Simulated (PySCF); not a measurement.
Run report: B2H2I4, excited-state calculation

B2H2I4, computed with TDDFT CAM-B3LYP/def2-SVPD, vertical, gas phase, core orbitals frozen in the response (PySCF 2.14.0).

The geometry comes from this level: PBE0-D3(BJ)/def2-SVP. It belongs to a series of runs on one base structure; here: bridge H.

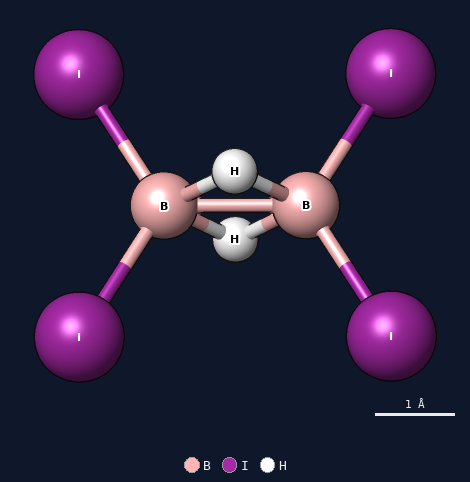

The structure as given in the input (ball-and-stick view, seen at a tilt).

### Summary

| quantity | value |
| --- | --- |
| outcome | converged |
| total energy | −1241.721729 hartree |
| HOMO | −8.34 eV |
| LUMO | −1.10 eV |
| dipole moment | 0.01 D |
| mean polarisability | 170.02 a.u. |
| vertical ionisation energy | 9.06 eV |
| vertical electron affinity | 0.83 eV |
| lowest singlet excitation | 4.28 eV |
| hardware | 1 CPU thread, shared host |
| wall time | 2.5 min |
| peak memory | 1.2 GiB |

### Notes

Spin–orbit coupling is left out, which matters for the heavy atoms.

### Input file
```
{"job": {"kind": "uv", "xc": "CAM-B3LYP", "basis": "def2-SVPD", "ip": true, "nstates": 10}, "charge": 0, "multiplicity": 1}
B      0.785875     0.344121    -0.327418
I      1.172706     2.444363    -0.123541
I      2.233612    -0.908879    -1.294008
H     -0.423720     0.155632    -0.888859
B     -0.750541    -0.365225     0.306261
I     -2.199214     0.887712     1.272246
I     -1.138006    -2.465734     0.104182
H      0.457517    -0.177659     0.867428
```

The first line tells a small driver script what to run in PySCF; the rest is the geometry in Å.

Launched with:
```bash
OMP_NUM_THREADS=1 python <driver script> task.json out
```

### What the program printed
```
coarse grid: 47408 points
cycle   1  E = -1236.8852840332  dE = -1.235e+02  |g| = 5.548e+00  |ddm| = 3.405e+01
cycle   2  E = -1237.0296004826  dE = -1.443e-01  |g| = 4.474e+00  |ddm| = 4.360e+01
cycle   3  E = -1240.6850813532  dE = -3.655e+00  |g| = 1.639e+00  |ddm| = 3.488e+01
cycle   4  E = -1241.6442050384  dE = -9.591e-01  |g| = 4.807e-01  |ddm| = 8.933e+00
cycle   5  E = -1241.7203234484  dE = -7.612e-02  |g| = 6.063e-02  |ddm| = 6.439e+00
cycle   6  E = -1241.7216404884  dE = -1.317e-03  |g| = 1.568e-02  |ddm| = 2.156e-01
cycle   7  E = -1241.7217533509  dE = -1.129e-04  |g| = 5.458e-03  |ddm| = 2.652e-01
cycle   8  E = -1241.7217693429  dE = -1.599e-05  |g| = 1.413e-03  |ddm| = 3.438e-02
cycle   9  E = -1241.7217708874  dE = -1.545e-06  |g| = 2.321e-04  |ddm| = 6.604e-03
final grid: 89336 points
cycle  10  E = -1241.7217286276  dE = -8.427e-08  |g| = 1.189e-04  |ddm| = 4.048e-03
cycle  11  E = -1241.7217286336  dE = -5.996e-09  |g| = 1.195e-04  |ddm| = 1.404e-03
cycle  12  E = -1241.7217286384  dE = -4.777e-09  |g| = 3.028e-05  |ddm| = 9.949e-04
cycle  13  E = -1241.7217286390  dE = -6.473e-10  |g| = 1.220e-05  |ddm| = 1.343e-04
```

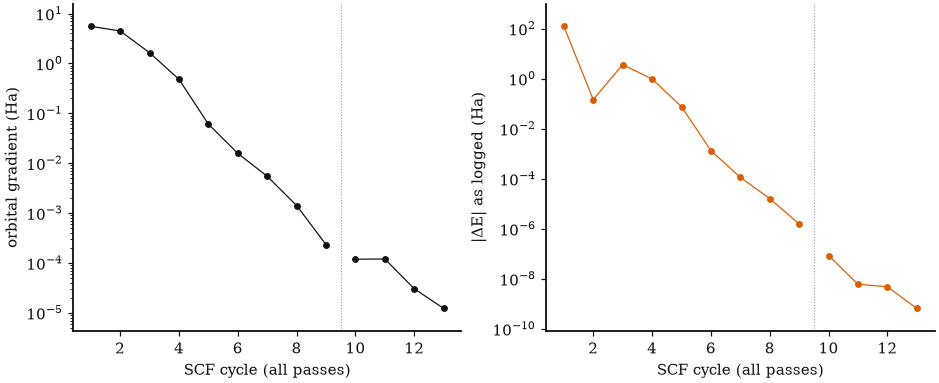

Convergence of the self-consistent field: orbital gradient and size of the energy change against the SCF cycle. The dotted line marks the change from a coarse to the final integration grid. The first 9 cycles use a coarse grid, the final grid takes over at cycle 10, and the field converges after 13 cycles in all.

```
converged SCF energy = -1241.7217286390

Static polarisability (au): isotropic 170.020, principal 116.600 193.132 200.327

Singlet excitations
state   eV       nm        f      main configurations
  1   4.2807    289.6   0.00000   H->L 0.99
  2   5.0676    244.7   0.00000   H-3->L 0.98
  3   5.1132    242.5   0.00027   H-4->L 0.99
  4   5.1720    239.7   0.09214   H-1->L 0.89
  5   5.2247    237.3   0.20443   H-2->L 0.95
  6   5.3626    231.2   0.00006   H-5->L 0.59, H->L+2 0.22, H-3->L+1 0.09
  7   5.3814    230.4   0.06457   H->L+1 0.70
  8   5.5266    224.3   0.04084   H->L+3 0.74
  9   5.5466    223.5   0.00001   H-5->L 0.37, H->L+2 0.30, H-4->L+3 0.11
 10   5.5745    222.4   0.00000   H-6->L 0.98

Triplet excitations (Tamm-Dancoff, eV): 4.2053 4.6856 4.7789 4.8946
Vertical ionisation energy (delta-SCF) = 9.0588 eV
Vertical electron affinity (delta-SCF) = 0.8295 eV
```

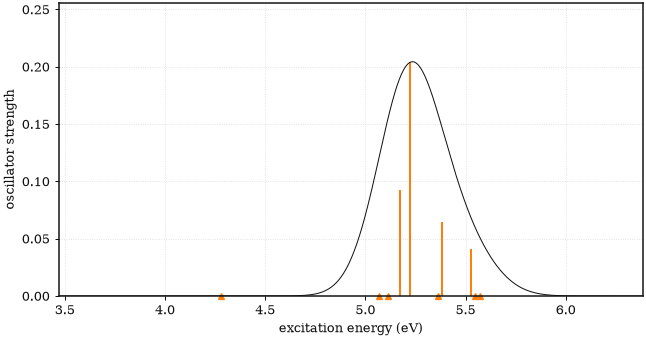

Computed excitations as sticks (degenerate states added up, dark ones marked on the axis), with a Gaussian envelope of 0.35 eV full width at half maximum, scaled to the tallest. Of the 10 states the lowest lies at 4.28 eV (f = 0.000); the strongest line is at 5.22 eV, or 237 nm (f = 0.204).

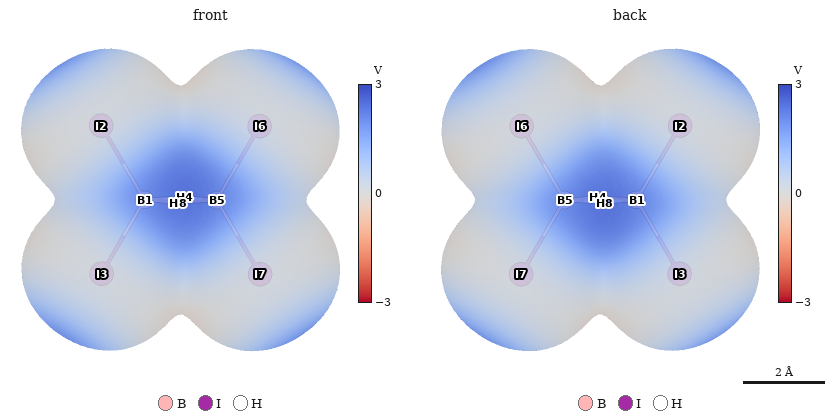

The electrostatic potential painted on the density surface at 0.004 e/bohr³, seen face on and from behind; red is negative and blue positive.

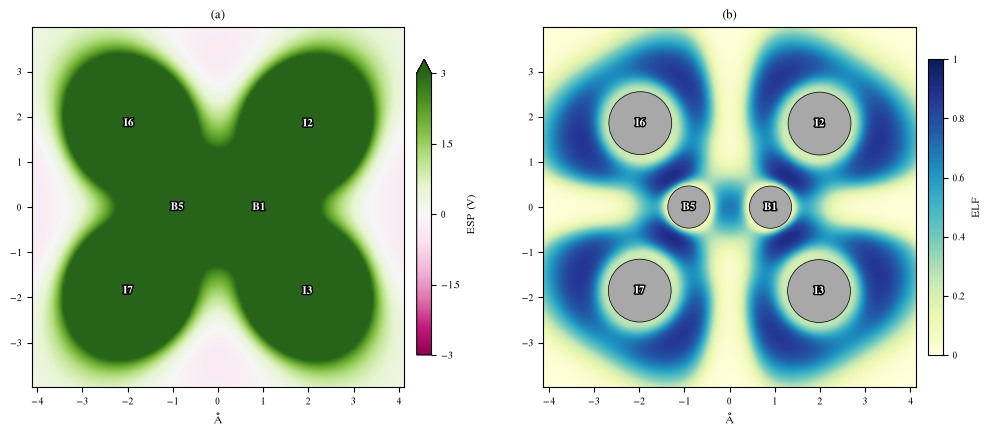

(a) electrostatic potential; (b) electron localisation function on the plane of atoms I6, B5 and I7. Grey discs, where drawn, cover atomic cores. The section cuts through B and I sites. B–B (1.81 Å): the ELF peaks at about 0.70 between the atoms. B–I (2.14 Å): the ELF peaks at about 0.90 between the atoms (a shared electron pair).

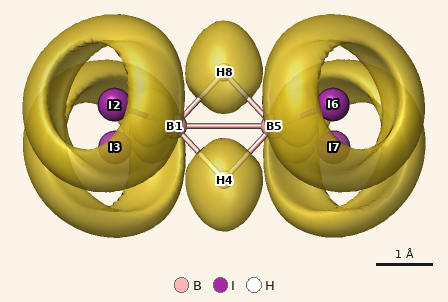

Isosurface of the electron localisation function at 0.8 (yellow), seen from the side. Core shells and regions of very low density are left out. Values along some short contacts: B–B (1.81 Å): the ELF peaks at about 0.70 between the atoms.

Hardware: one thread of Intel Xeon 6975P-C. The machine was shared with other jobs.
